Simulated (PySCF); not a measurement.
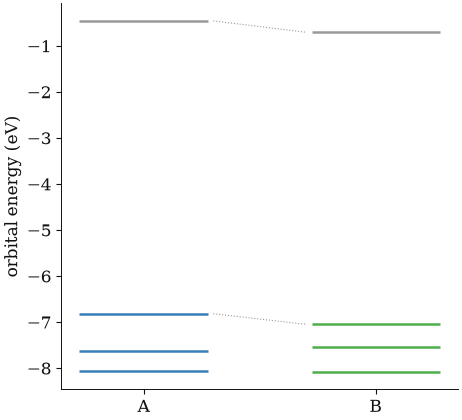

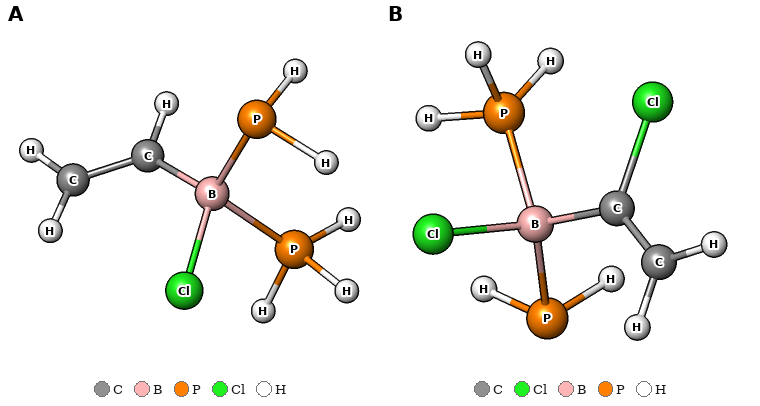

Related molecules: A is C₂H₈BClP₂, SMILES C=C[B@-](P)([PH3+])Cl; B is C₂H₇BCl₂P₂, SMILES C=C(Cl)[B@-](P)([PH3+])Cl. Frontier orbital energies, PBE0/def2-SVPD with PySCF 2.14.0, at a GFN2-xTB geometry (no frequency check); drawn are at most three filled levels and, in grey, the LUMO with any level within 0.03 eV of it; dotted lines join the HOMOs and the LUMOs.

**What does the change do to the frontier levels?**

From A to B the HOMO falls by 0.23 eV and the LUMO falls by 0.25 eV, so the separation goes from 6.36 to 6.34 eV.

Limits of at least one run: one conformer of a flexible molecule; the tight-binding geometry is rougher than a DFT one and adds to the error.

Of two timed runs behind this (TDDFT PBE0/def2-SVPD; inputs of 14 atoms), the shorter took 54 s of wall time and the longer 76 s, on one thread of Arm Neoverse N1. The hosts were shared with other jobs.
